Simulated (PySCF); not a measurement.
## Electronic structure of C3H8O2SSi (SMILES O[SiH](O)SC1CC1) in real space

```yaml
atoms:
  - { symbol: O, position_ang: [3.2765, 0.2831, -0.9072] }
  - { symbol: Si, position_ang: [1.9233, 0.3905, -0.0222] }
  - { symbol: O, position_ang: [1.7032, 1.9353, 0.3909] }
  - { symbol: S, position_ang: [0.2957, -0.3407, -1.2227] }
  - { symbol: C, position_ang: [-1.0489, 0.0786, -0.1034] }
  - { symbol: C, position_ang: [-1.5320, -0.9453, 0.8741] }
  - { symbol: C, position_ang: [-2.3780, -0.5717, -0.3053] }
  - { symbol: H, position_ang: [3.4464, -0.4838, -1.4463] }
  - { symbol: H, position_ang: [1.9647, -0.3090, 1.2446] }
  - { symbol: H, position_ang: [1.9717, 2.6445, -0.1891] }
  - { symbol: H, position_ang: [-1.0111, 1.1152, 0.1996] }
  - { symbol: H, position_ang: [-1.0575, -1.9147, 0.8634] }
  - { symbol: H, position_ang: [-1.8272, -0.6111, 1.8574] }
  - { symbol: H, position_ang: [-2.4660, -1.2861, -1.1089] }
  - { symbol: H, position_ang: [-3.2652, 0.0230, -0.1469] }
```

Geometry: GFN2-xTB.

These are results of PySCF, PBE0/pcSseg-1, SCF density, gas phase, non-relativistic, not measurements.

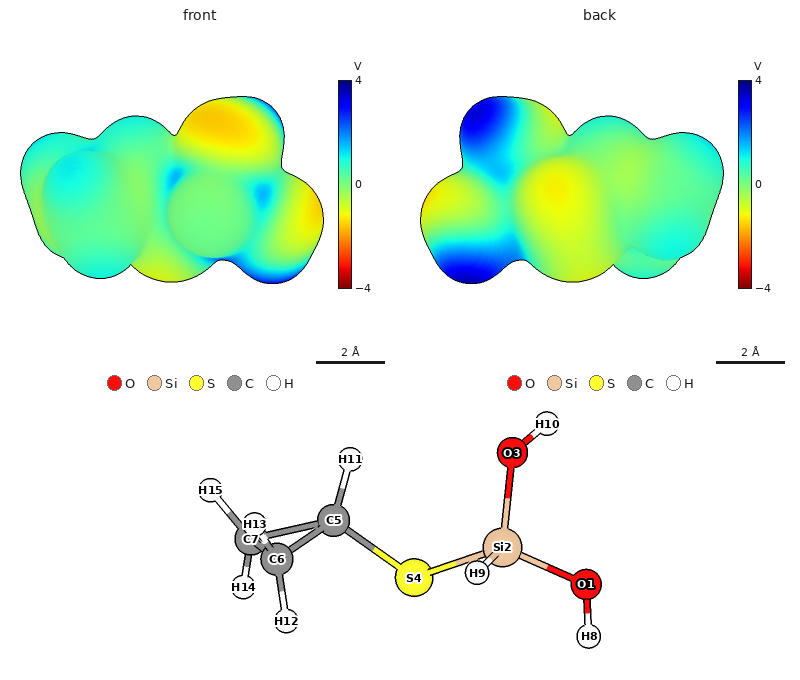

Figure 1. The molecular electrostatic potential painted on the density surface at 0.004 e/bohr³, seen from the front and from behind; red is negative and blue positive. The bare structure is drawn below in the same view.

Q: Describe the electrostatic potential map.

A: The most negative region (about −1.5 V, or −35 kcal/mol for a unit charge) lies over O3, the most positive (about +3.4 V, or +78 kcal/mol for a unit charge) over H8 and H10. O3 is a likely acceptor of a hydrogen bond.

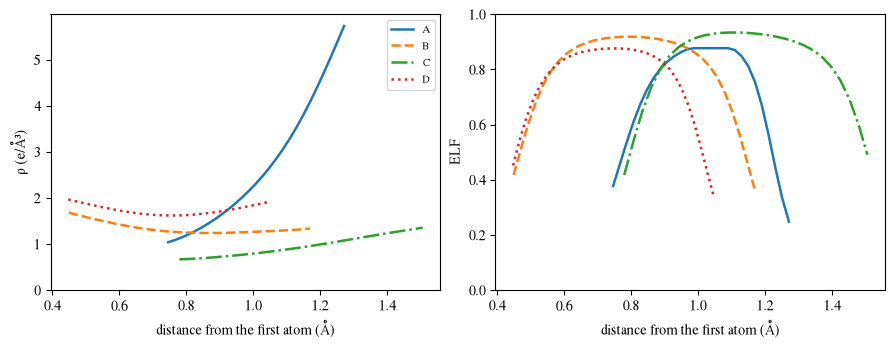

Figure 2. Total electron density and ELF along straight lines between neighbouring atoms. The curves leave out the atomic cores.

Q: Which curve belongs to which contact (C–C, C–S, Si–O and Si–S)? The first atom named is at distance zero.

A: Curve A: Si–O (1.61 Å): ρ is about 1.2 e/Å³ halfway; the ELF peaks at about 0.90 between the atoms, as expected for a polar covalent bond. Curve B: C–S (1.80 Å): ρ is about 1.2 e/Å³ halfway; the ELF peaks at about 0.90 between the atoms: a covalent bond. Curve C: Si–S (2.15 Å): ρ at the midpoint is about 0.86 e/Å³; the ELF peaks at about 0.95 between the atoms, as expected for a shared electron pair. Curve D: C–C (1.49 Å): the density is about 1.6 e/Å³ at the midpoint; the ELF peaks at about 0.90 between the atoms, as expected for a covalent bond.

Time and hardware: the PBE0/pcSseg-1 NMR shielding run behind this (15 atoms in its input) took 29 s (wall time) on one thread of Arm Neoverse V1, with a peak memory of 0.73 GiB. The host was shared with other jobs, which can slow a run.
